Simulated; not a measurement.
# BiH4: a trial structure relaxed, part 2 of 3

Where does this trial cell of BiH4 go when cell and atoms are let free?

DFT PBE, scalar-relativistic, plane waves, PAW. The steps go on from the part before.

**4. Final relaxation**

The end of the coarse run is made exact in the group found at a tolerance of 0.06 Å and reduced to its primitive cell.

Contents of input.yaml:

```yaml
crystal:
  lattice:
    - [3.2043719771, 0.0, 0.0]
    - [-1.6021859886, 2.7750675353, 0.0]
    - [0.0, 0.0, 4.9929488355]
  atoms:
    - { symbol: Bi, position: [0.0, 0.0, 0.0] }
    - { symbol: H, position: [0.5, 0.0, 0.5] }
    - { symbol: H, position: [0.0, 0.5, 0.5] }
    - { symbol: H, position: [0.5, 0.5, 0.5] }
    - { symbol: H, position: [0.0, 0.0, 0.5] }
basis:
  ecutwfc: 420
kpoints:
  mp_grid: { grid: [15, 15, 8] }
hamiltonian:
  xc: pbe
scf:
  occupations: { method: gaussian, width: 0.1 }
output:
  forces: true
  stress: true
  eigenvalues: true
  write_density: true
  write_potential: true
  elf: true
  volumetric_format: npy
relax:
  adjacent_minimum: "off"
  f_tol: 0.01
  max_steps: 80
  cell: { stress_tol: 0.05 }
```

Launch:

```bash
dft run input.yaml --threads 1 --pin off --max-ram 2048MiB --backend cpu --events-out ev --progress --plain --runs-dir out
```

What it wrote:

```text
Warning: RAYON_NUM_THREADS=1 ignored (pool sized by the plan → 1); use --threads N
Engine: dft, aarch64-unknown-linux-gnu
Pseudopotentials: kind: paw
Pseudopotential: Bi, paw, valence charge 15, recommended cutoff 420 eV (normal), Bi.paw
Pseudopotential: H, paw, valence charge 1, recommended cutoff 420 eV (normal), H.paw
Functional definition: PBE
  parameter kappa = 0.804
  parameter beta = 0.06672455060314922
  exchange = pbe_x(kappa = kappa, mu = beta*pi^2/3)
  correlation = pbe_c(beta = beta)
Crystal: 5 atoms, lattice volume = 44.399 Å³
Basis set: ecut = 420 eV, 881 PW (Γ), exchange–correlation on 48×48×72 points (8 copies of the dense FFT grid, shifted against one another)
Bands: 15, of which v1, the nominal top of the filled ones, is band 10 counted from 1 (9 counted from 0)
Symmetry: 24 space group operations
Space group: P6/mmm (ITA 191), of the structure as read, at distance tolerance 3.5e-5 Å
k-points: 135 of 1800
Non-local potential: Bi, projectors of the file, l = 0: 2, l = 1: 2, l = 2: 2, l = 3: 2
Non-local potential: H, projectors of the file, l = 0: 2, l = 1: 1
PAW form: soft (Blöchl's): semilocal exchange-correlation on the pseudo side does not see the compensation charge
PAW one-centre angular grid: Bi, 590 points (default); XC on 64 Gauss nodes
PAW one-centre angular grid: H, 110 points (default); XC on 64 Gauss nodes
Initial density: superposition of atomic densities (neutral atoms: chi_scale 0, normalization atom), corrected by the library's trained network
Initial wavefunctions: pseudopotential atomic-orbital guess
Functional: x = pbe(κ = 0.804, μ = 0.2195149727645171), c = pbe(β = 0.06672455060314922)
SCF iter   1: F=—  HF=-12455.146778 eV  |F-HF|=—  |Δ(HF+E_count)|=         —  Δρ=7.65e-3  dr2=9.77e-2  ethr=1.77e-3  ⟨swp⟩=5.5  Hψ=10380  notcnv=0
preconditioner: auto → none  [metal: Δε(μ)=0.006 eV  Ē_g=20.081 eV  σ=0.100 eV  W_gap=0.03  n_scr=8 (ndim 8)  ℏωp=24.3 eV  f_vac=0.000  D(μ)=1.57/eV (n_scr^D=10)  sad-step TF]
SCF iter   2: F=—  HF=-12455.138269 eV  |F-HF|=—  |Δ(HF+E_count)|=   8.51e-3  Δρ=6.09e-3  dr2=6.15e-2  ethr=5.14e-4  ⟨swp⟩=1.0  Hψ=3106  notcnv=0
SCF iter   3: F=—  HF=-12455.126678 eV  |F-HF|=—  |Δ(HF+E_count)|=   1.16e-2  Δρ=2.78e-3  dr2=1.19e-2  ethr=3.24e-4  ⟨swp⟩=1.0  Hψ=1886  notcnv=0
SCF iter   4: F=—  HF=-12455.123971 eV  |F-HF|=—  |Δ(HF+E_count)|=   2.71e-3  Δρ=4.32e-4  dr2=4.26e-5  ethr=6.25e-5  ⟨swp⟩=1.8  Hψ=2074  notcnv=0  defer=2
SCF iter   5: F=—  HF=-12455.124070 eV  |F-HF|=—  |Δ(HF+E_count)|=   9.90e-5  Δρ=1.16e-4  dr2=4.24e-6  ethr=2.24e-7  ⟨swp⟩=2.6  Hψ=3211  notcnv=0  defer=23
SCF iter   6: F=—  HF=-12455.124070 eV  |F-HF|=—  |Δ(HF+E_count)|=   4.37e-8  Δρ=1.78e-5  dr2=1.40e-7  ethr=2.23e-8  ⟨swp⟩=2.1  Hψ=3109  notcnv=0  defer=24
SCF iter   7: F=-12455.124070 eV  HF=-12455.124070 eV  |F-HF|=3.55e-10  |Δ(HF+E_count)|=   3.95e-9  Δρ=3.42e-6  dr2=2.47e-9  ethr=5.26e-10  ⟨swp⟩=12.5  Hψ=14492  notcnv=0
SCF 1 converged in 7 iterations: F = -12455.124070 eV  dr2 = 2.47e-9
relax step   1: F+E_penalty+E_count = -12455.12406988 eV  Δ(F+E_penalty+E_count) = +0.000e0 eV  max|allowed force component| = 3.879e-31 eV/Å  Δτ_max = 0.0000 Å  P = +0.493 GPa  Ω = 44.399 Å³  (7 SCF iters, dr2 threshold 1.00e-7 eV, accepted)
Crystal: 5 atoms, lattice volume = 44.788 Å³
Initial density: handed on by an earlier stage of this run
Initial wavefunctions: those handed on with the density
iter 1 solved again at ethr=1.03e-4 eV; its pass at ethr=3.10e-3 eV (dr2=1.96e-2 eV) is discarded
SCF iter   1: F=—  HF=-12455.179343 eV  |F-HF|=—  |Δ(HF+E_count)|=         —  Δρ=3.28e-3  dr2=1.98e-2  ethr=1.03e-4  ⟨swp⟩=1.0  Hψ=14814  notcnv=0
preconditioner: auto → none  [metal: Δε(μ)=0.024 eV  Ē_g=20.076 eV  σ=0.100 eV  W_gap=0.13  n_scr=8 (ndim 8)  ℏωp=24.2 eV  f_vac=0.000  D(μ)=1.50/eV (n_scr^D=10)]
SCF iter   2: F=—  HF=-12455.175784 eV  |F-HF|=—  |Δ(HF+E_count)|=   3.56e-3  Δρ=1.15e-3  dr2=4.23e-4  ethr=1.03e-4  ⟨swp⟩=1.1  Hψ=2041  notcnv=0
SCF iter   3: F=—  HF=-12455.175878 eV  |F-HF|=—  |Δ(HF+E_count)|=   9.43e-5  Δρ=5.25e-4  dr2=7.71e-5  ethr=2.23e-6  ⟨swp⟩=1.6  Hψ=2284  notcnv=0
iter 4 did not close the SCF: its close was put off for the readings that it lacked (scf_convergence_deferred on its scf_iter line)
SCF iter   4: F=-12455.175916 eV  HF=-12455.175916 eV  |F-HF|=9.71e-8  |Δ(HF+E_count)|=   3.77e-5  Δρ=3.08e-5  dr2=2.10e-7  ethr=4.06e-7  ⟨swp⟩=2.2  Hψ=2483  notcnv=0
iter 5 did not close the SCF: its close was put off for the readings that it lacked (scf_convergence_deferred on its scf_iter line)
SCF iter   5: F=-12455.175916 eV  HF=-12455.175916 eV  |F-HF|=8.11e-10  |Δ(HF+E_count)|=   2.78e-7  Δρ=9.11e-6  dr2=1.87e-8  ethr=1.10e-9  ⟨swp⟩=2.1  Hψ=3324  notcnv=0
SCF iter   6: F=-12455.175916 eV  HF=-12455.175916 eV  |F-HF|=3.09e-10  |Δ(HF+E_count)|=   3.87e-9  Δρ=1.40e-6  dr2=7.73e-10  ethr=9.86e-11  ⟨swp⟩=6.1  Hψ=11616  notcnv=0
SCF 2 converged in 6 iterations: F = -12455.175916 eV  dr2 = 7.73e-10
relax step   2: F+E_penalty+E_count = -12455.17591616 eV  Δ(F+E_penalty+E_count) = -5.185e-2 eV  max|allowed force component| = 5.588e-31 eV/Å  Δτ_max = 0.0000 Å  P = +1.932 GPa  Ω = 44.788 Å³  energy of the carried Pulay correction = +3.875e-7 eV  (6 SCF iters, dr2 threshold 5.00e-7 eV, accepted)
Crystal: 5 atoms, lattice volume = 47.520 Å³
Basis set: ecut = 420 eV, 895 PW (Γ), exchange–correlation on 48×48×72 points (8 copies of the dense FFT grid, shifted against one another)
iter 1 solved again at ethr=1.73e-4 eV; its pass at ethr=3.10e-3 eV (dr2=3.28e-2 eV) is discarded
SCF iter   1: F=—  HF=-12455.204699 eV  |F-HF|=—  |Δ(HF+E_count)|=         —  Δρ=4.18e-3  dr2=3.33e-2  ethr=1.73e-4  ⟨swp⟩=1.1  Hψ=14817  notcnv=0
preconditioner: auto → Kerker (q_TF=auto, 2.342 Å⁻¹)  [metal: Δε(μ)=0.022 eV  Ē_g=19.860 eV  σ=0.100 eV  W_gap=0.12  n_scr=10 (ndim 8)  ℏωp=23.5 eV  f_vac=0.000  D(μ)=1.46/eV (n_scr^D=10)]
SCF iter   2: F=—  HF=-12455.200097 eV  |F-HF|=—  |Δ(HF+E_count)|=   4.60e-3  Δρ=1.88e-3  dr2=8.32e-3  ethr=1.73e-4  ⟨swp⟩=1.0  Hψ=2027  notcnv=0
SCF iter   3: F=—  HF=-12455.198593 eV  |F-HF|=—  |Δ(HF+E_count)|=   1.50e-3  Δρ=4.83e-4  dr2=1.14e-4  ethr=4.38e-5  ⟨swp⟩=1.0  Hψ=2025  notcnv=0
SCF iter   4: F=—  HF=-12455.198621 eV  |F-HF|=—  |Δ(HF+E_count)|=   2.79e-5  Δρ=1.02e-4  dr2=4.35e-6  ethr=6.02e-7  ⟨swp⟩=2.1  Hψ=2388  notcnv=0
SCF iter   5: F=-12455.198622 eV  HF=-12455.198622 eV  |F-HF|=1.25e-7  |Δ(HF+E_count)|=   1.42e-6  Δρ=2.24e-5  dr2=1.98e-7  ethr=2.63e-9  ⟨swp⟩=11.9  Hψ=18435  notcnv=0
SCF 3 converged in 5 iterations: F = -12455.198622 eV  dr2 = 1.98e-7
  Residual-converged pass: ⟨swp⟩=1.2  Hψ=2596  notcnv=0  max |occ|·‖R‖ = 7.1e-9 eV (tolerance 1.0e-8 eV)  dr2=1.98e-7  dr2_onsite=1.13e-8  max |Δocc| = 3.7e-13
relax step   3: F+E_penalty+E_count = -12455.19862222 eV  Δ(F+E_penalty+E_count) = -2.271e-2 eV  max|allowed force component| = 2.761e-31 eV/Å  Δτ_max = 0.0000 Å  P = -0.832 GPa  Ω = 47.520 Å³  energy of the carried Pulay correction = -2.729e-3 eV  (5 SCF iters, dr2 threshold 5.00e-7 eV, accepted)
[... from here on, the SCF cycles and remarks between the steps are left out ...]
relax step   4: F+E_penalty+E_count = -12455.21622710 eV  Δ(F+E_penalty+E_count) = -1.760e-2 eV  max|allowed force component| = 2.884e-31 eV/Å  Δτ_max = 0.0000 Å  P = +0.206 GPa  Ω = 48.322 Å³  energy of the carried Pulay correction = -3.146e-3 eV  (5 SCF iters, dr2 threshold 5.00e-7 eV, accepted)
relax step   5: F+E_penalty+E_count = -12455.21638701 eV  Δ(F+E_penalty+E_count) = -1.599e-4 eV  max|allowed force component| = 1.808e-31 eV/Å  Δτ_max = 0.0000 Å  P = +0.060 GPa  Ω = 48.685 Å³  energy of the carried Pulay correction = -3.453e-3 eV  (5 SCF iters, dr2 threshold 2.22e-7 eV, accepted)
relax step   6: F+E_penalty+E_count = -12455.21632507 eV  Δ(F+E_penalty+E_count) = +6.194e-5 eV  max|allowed force component| = 1.401e-31 eV/Å  Δτ_max = 0.0000 Å  P = -0.002 GPa  Ω = 48.901 Å³  energy of the carried Pulay correction = -3.629e-3 eV  (5 SCF iters, dr2 threshold 3.08e-8 eV, accepted)
relax step   7: F+E_penalty+E_count = -12455.21626620 eV  Δ(F+E_penalty+E_count) = +5.887e-5 eV  max|allowed force component| = 4.700e-31 eV/Å  Δτ_max = 0.0000 Å  P = -0.002 GPa  Ω = 48.996 Å³  energy of the carried Pulay correction = -3.701e-3 eV  (7 SCF iters, accepted)
relax step   8: F+E_penalty+E_count = -12455.23120365 eV  Δ(F+E_penalty+E_count) = -1.494e-2 eV  max|allowed force component| = 2.892e-31 eV/Å  Δτ_max = 0.0000 Å  P = +0.321 GPa  Ω = 48.996 Å³  stress off target by 8.90e-1 GPa  SCF on the basis re-selected at this cell (its energy is not comparable with the rows above)  (6 SCF iters)
relax step   9: F+E_penalty+E_count = -12455.23868040 eV  Δ(F+E_penalty+E_count) = -7.477e-3 eV  max|allowed force component| = 6.229e-31 eV/Å  Δτ_max = 0.0000 Å  P = +0.559 GPa  Ω = 50.555 Å³  energy of the carried Pulay correction = -1.641e-3 eV  (6 SCF iters, dr2 threshold 5.00e-7 eV, accepted)
relax step  10: F+E_penalty+E_count = -12455.24222662 eV  Δ(F+E_penalty+E_count) = -3.546e-3 eV  max|allowed force component| = 3.172e-31 eV/Å  Δτ_max = 0.0000 Å  P = +0.019 GPa  Ω = 52.607 Å³  energy of the carried Pulay correction = -4.168e-3 eV  (6 SCF iters, dr2 threshold 5.00e-7 eV, accepted)
relax step  11: F+E_penalty+E_count = -12455.24005616 eV  Δ(F+E_penalty+E_count) = +2.170e-3 eV  max|allowed force component| = 7.116e-31 eV/Å  Δτ_max = 0.0000 Å  P = +0.398 GPa  Ω = 54.159 Å³  energy of the carried Pulay correction = -6.278e-3 eV  (6 SCF iters, dr2 threshold 2.23e-7 eV, rejected (line search))
relax step  12: F+E_penalty+E_count = -12455.24240644 eV  Δ(F+E_penalty+E_count) = -1.798e-4 eV  max|allowed force component| = 2.662e-31 eV/Å  Δτ_max = 0.0000 Å  P = +0.034 GPa  Ω = 53.358 Å³  energy of the carried Pulay correction = -5.173e-3 eV  (8 SCF iters, accepted)
relax step  13: F+E_penalty+E_count = -12455.24192494 eV  Δ(F+E_penalty+E_count) = +4.815e-4 eV  max|allowed force component| = 5.095e-31 eV/Å  Δτ_max = 0.0000 Å  P = -0.000 GPa  Ω = 53.790 Å³  energy of the carried Pulay correction = -5.776e-3 eV  (6 SCF iters, dr2 threshold 2.82e-8 eV, accepted)
relax step  14: F+E_penalty+E_count = -12455.24203588 eV  Δ(F+E_penalty+E_count) = -1.109e-4 eV  max|allowed force component| = 3.671e-31 eV/Å  Δτ_max = 0.0000 Å  P = -0.002 GPa  Ω = 53.715 Å³  energy of the carried Pulay correction = -5.671e-3 eV  (6 SCF iters, accepted)
relax step  15: F+E_penalty+E_count = -12455.24968871 eV  Δ(F+E_penalty+E_count) = -7.653e-3 eV  max|allowed force component| = 2.260e-31 eV/Å  Δτ_max = 0.0000 Å  P = +0.023 GPa  Ω = 53.715 Å³  stress off target by 1.88e-1 GPa  SCF on the basis re-selected at this cell (its energy is not comparable with the rows above)  (7 SCF iters)
relax step  16: F+E_penalty+E_count = -12455.24967459 eV  Δ(F+E_penalty+E_count) = +1.412e-5 eV  max|allowed force component| = 2.564e-31 eV/Å  Δτ_max = 0.0000 Å  P = +0.019 GPa  Ω = 54.317 Å³  energy of the carried Pulay correction = -5.311e-4 eV  (6 SCF iters, dr2 threshold 8.82e-8 eV, accepted)
relax step  17: F+E_penalty+E_count = -12455.24945078 eV  Δ(F+E_penalty+E_count) = +2.238e-4 eV  max|allowed force component| = 1.750e-31 eV/Å  Δτ_max = 0.0000 Å  P = -0.010 GPa  Ω = 54.615 Å³  energy of the carried Pulay correction = -8.071e-4 eV  (6 SCF iters, accepted)
iter 1 solved again at ethr=2.99e-7 eV; its pass at ethr=3.10e-3 eV (dr2=5.67e-5 eV) is discarded
SCF iter   1: F=—  HF=-12455.250025 eV  |F-HF|=—  |Δ(HF+E_count)|=         —  Δρ=1.61e-4  dr2=5.09e-7  ethr=2.99e-7  ⟨swp⟩=3.5  Hψ=17262  notcnv=0
preconditioner: auto → none  [metal: Δε(μ)=0.013 eV  Ē_g=10.461 eV  σ=0.100 eV  W_gap=0.07  n_scr=4 (ndim 8)  ℏωp=15.1 eV  f_vac=0.000  D(μ)=1.49/eV (n_scr^D=4)]
SCF iter   2: F=—  HF=-12455.250222 eV  |F-HF|=—  |Δ(HF+E_count)|=   1.97e-4  Δρ=8.05e-5  dr2=1.06e-7  ethr=2.68e-9  ⟨swp⟩=2.0  Hψ=2851  notcnv=0
SCF iter   3: F=—  HF=-12455.250284 eV  |F-HF|=—  |Δ(HF+E_count)|=   6.20e-5  Δρ=9.56e-6  dr2=3.60e-8  ethr=5.58e-10  ⟨swp⟩=2.0  Hψ=2632  notcnv=0
SCF iter   4: F=—  HF=-12455.250285 eV  |F-HF|=—  |Δ(HF+E_count)|=   7.43e-7  Δρ=7.30e-7  dr2=9.17e-11  ethr=1.90e-10  ⟨swp⟩=1.4  Hψ=2125  notcnv=0
iter 5 did not close the SCF: its close was put off for the readings that it lacked (scf_convergence_deferred on its scf_iter line)
SCF iter   5: F=-12455.250285 eV  HF=-12455.250285 eV  |F-HF|=1.42e-10  |Δ(HF+E_count)|=   1.55e-9  Δρ=1.95e-7  dr2=9.51e-12  ethr=1.00e-12  ⟨swp⟩=2.0  Hψ=2634  notcnv=0
SCF iter   6: F=-12455.250285 eV  HF=-12455.250285 eV  |F-HF|=1.09e-11  |Δ(HF+E_count)|=  1.42e-10  Δρ=4.93e-8  dr2=4.99e-13  ethr=1.00e-12  ⟨swp⟩=5.7  Hψ=10170  notcnv=0
SCF 18 converged in 6 iterations: F = -12455.250285 eV  dr2 = 4.99e-13
relax step  18: F+E_penalty+E_count = -12455.25028516 eV  Δ(F+E_penalty+E_count) = -8.344e-4 eV  max|allowed force component| = 2.482e-31 eV/Å  Δτ_max = 0.0000 Å  P = -0.014 GPa  Ω = 54.615 Å³  stress off target by 2.24e-2 GPa  SCF on the basis re-selected at this cell (its energy is not comparable with the rows above)  (6 SCF iters)
basis re-selected at this cell: Δ(F+E_penalty+E_count) = -8.344e-4 eV, ΔP = -0.004 GPa vs the last step (what re-selecting the basis moved, of the pressure what is left beyond the Pulay correction that the steps carried, after the strain that the cell walked since its last selection, with what the two solves' SCF thresholds leave and, on support functions, any second-order correction that the steps lacked; it is no measure of the basis error at this ecutwfc). This SCF's stress stands 2.24e-2 GPa from its target on what of the cell is left free (relax.cell.stress_tol is 5.00e-2 GPa) and its largest allowed force component is 2.48e-31 eV/Å (relax.f_tol is 1.00e-2 eV/Å): within both
SCF converged after 6 iterations
Free energy (F): -12455.250285 eV
Harris-Foulkes:  -12455.250285 eV  (|F-HF|=1.09e-11)
Internal energy: -12455.242819 eV  (E = F + TS)
E sigma→0 (E₀):  -12455.246552 eV
Entropy (-TS):   -0.007466 eV (-1.493 meV/atom)
Fermi energy:    6.537244 eV
--- Per-component energies (eV) ---
  E_band       = -157.081295
  E_kinetic    = 349.407557
  E_local      = -2038.937696  (includes V_loc(G=0)·N_el)
  E_nonlocal   = 564.408287
  E_hartree    = 721.415631
  E_xc         = -184.570411
  E_vxc        = -187.438033  (∫ρ·V_xc dr)
  E_paw        = -10664.342439  (= ΣΔE_a)
  E_vpaw       = -287.348586  (= ΣTr[D̂ρ^β])
  E_aug_tail   = -0.004090  (compensation charges beyond the density's cutoff)
  E_ewald      = -1202.619658
  E_smearing   = -0.007466  (= −TS)
  E_closure    = 0.000000  (closes the sum)
  Σ components = -12455.250285   (vs F -12455.250285, Δ=0.00e0)
--- Forces (eV/Å), atoms counted from 1 ---
  atom   1  Bi    -0.00000000     0.00000000     0.00000000
  atom   2  H      0.00000000    -0.00000000     0.00000000
  atom   3  H      0.00000000     0.00000000     0.00000000
  atom   4  H      0.00000000     0.00000000     0.00000000
  atom   5  H      0.00000000     0.00000000     0.00000000
  max |Σ_I F_I| component: 5.67e-31 eV/Å
--- Stress (GPa, compression-positive) ---
       -0.022416       0.000000      -0.000000
        0.000000      -0.022416       0.000000
       -0.000000       0.000000       0.003242
  P = ⅓ Tr σ = -0.0139 GPa (-0.139 kbar)
--- Band table (eV; the first three rows and the last of 135) ---
  k-point 0: bands = ["-16.6567", "-16.6567", "-16.6552", "-16.3240", "-16.3240", "-7.3319", "-4.3671", "2.7725", "12.0399", "12.0970", "12.0970", "12.1976", "12.8894", "14.6785", "14.6785"]
  k-point 1: bands = ["-16.6567", "-16.6567", "-16.6552", "-16.3240", "-16.3240", "-7.3250", "-4.3918", "2.8717", "11.0416", "12.0423", "12.0969", "12.0969", "14.2115", "14.6826", "14.6826"]
  k-point 2: bands = ["-16.6567", "-16.6567", "-16.6551", "-16.3240", "-16.3240", "-7.3081", "-4.4504", "3.1291", "9.8387", "12.0399", "12.0967", "12.0967", "14.6926", "14.6926", "15.9383"]
  k-point 134: bands = ["-16.4776", "-16.4776", "-16.4694", "-16.4694", "-16.3342", "-2.2741", "2.0464", "2.1811", "2.1811", "3.4038", "3.4038", "8.4974", "13.5218", "13.5218", "15.3413"]
--- Relaxed structure (15 steps of the walk, 14 accepted, 3 SCFs on fresh bases) ---
  F+E_penalty+E_count = -12455.25028516 eV   max|allowed force component| = 2.482e-31 eV/Å   (the final SCF, on the basis selected at the relaxed cell)
  cell:  # Å, volume = 54.6155 Å³
    - [3.0978567047547667, 2.7907920584054115e-11, 1.677446062992361e-17]
    - [-1.5489283524015525, 2.6828226035876237, -8.387230315092738e-18]
    - [2.6137422330341833e-17, -1.0971207624364137e-31, 6.571467315402537]
  atoms:
    - { symbol: Bi, position: [-3.2811551145650504e-35, -2.4942888886002e-35, -5.1315986601585197e-36] }
    - { symbol: H, position: [0.5, -1.5716826109823013e-27, 0.5] }
    - { symbol: H, position: [-4.2186299789284344e-18, 0.4999999999999999, 0.5] }
    - { symbol: H, position: [0.5, 0.5, 0.5] }
    - { symbol: H, position: [7.703719777548943e-34, -3.634130609919704e-36, 0.5] }
```

It took 1.8 min on 1 thread of Arm Neoverse V1, shared host; peak memory 0.4 GiB.

Step by step:

```
step  energy from step 1 (eV/cell)  largest force component (eV/Å)  pressure (GPa)  volume (Å³)
   1                        0.0000                          0.0000            0.49        44.40
   2                       -0.0518                          0.0000            1.93        44.79
   3                       -0.0746                          0.0000           -0.83        47.52
   4                       -0.0922                          0.0000            0.21        48.32
   5                       -0.0923                          0.0000            0.06        48.69
   6                       -0.0923                          0.0000            0.00        48.90
   7                       -0.0922                          0.0000            0.00        49.00
   8                       -0.1071                          0.0000            0.32        49.00
   9                       -0.1146                          0.0000            0.56        50.55
  10                       -0.1182                          0.0000            0.02        52.61
  11                       -0.1160                          0.0000            0.40        54.16
  12                       -0.1183                          0.0000            0.03        53.36
  13                       -0.1179                          0.0000            0.00        53.79
  14                       -0.1180                          0.0000            0.00        53.72
  15                       -0.1256                          0.0000            0.02        53.72
  16                       -0.1256                          0.0000            0.02        54.32
  17                       -0.1254                          0.0000           -0.01        54.62
  18                       -0.1262                          0.0000           -0.01        54.62
```

Step 1 is the start. Steps 8, 15, 18 each repeat the geometry before them on a plane-wave basis chosen anew, so the energy can jump there without any move. Step 11 was tried and not accepted.

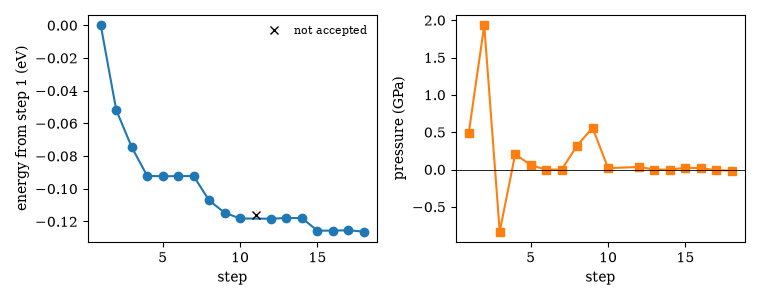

Energy and pressure along the relaxation.

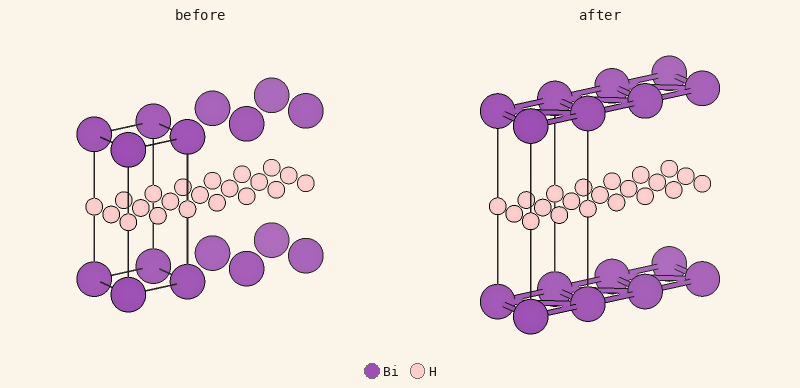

Before and after, at one scale.

|  | before | after | change |
| --- | --- | --- | --- |
| a (Å) | 3.204 | 3.098 | -3.3 % |
| b (Å) | 3.204 | 3.098 | -3.3 % |
| c (Å) | 4.993 | 6.571 | +31.6 % |
| volume (Å³/atom) | 8.88 | 10.92 | +23.0 % |
| shortest distance (Å) | 1.602 | 1.549 | -3.3 % |
| space group (0.01 Å) | P6/mmm | P6/mmm | same |

The end holds layers, chains or molecules that no bond joins, and this functional has no dispersion term, so the space between them comes out too large.

The run keeps the 24 symmetry operations of the start, so it could not have lowered the symmetry.

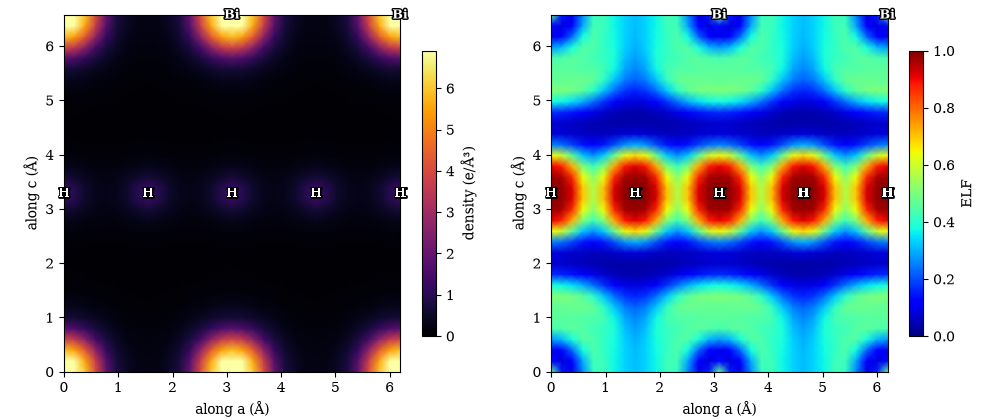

Density (left) and ELF (right) in a lattice plane of the grid's cell (edges 3.10 and 6.57 Å, at 0.000 of the third edge), which holds Bi and H. Only atoms in the plane are labelled; the density scale stops at 6.91 e/Å³. Both are smooth fields of the valence electrons: close to the nuclei they are not physical.

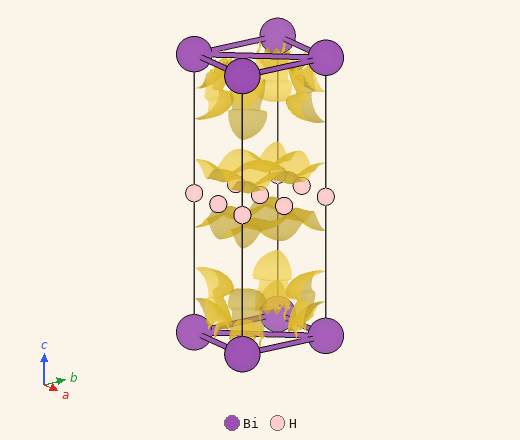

Surface of ELF = 0.44, drawn in one cell.

Outside the cores ELF peaks at 0.99 at H; 0.50 on the Bi–H line, 1.4 Å from Bi.

(Continued in part 3 of 3.)
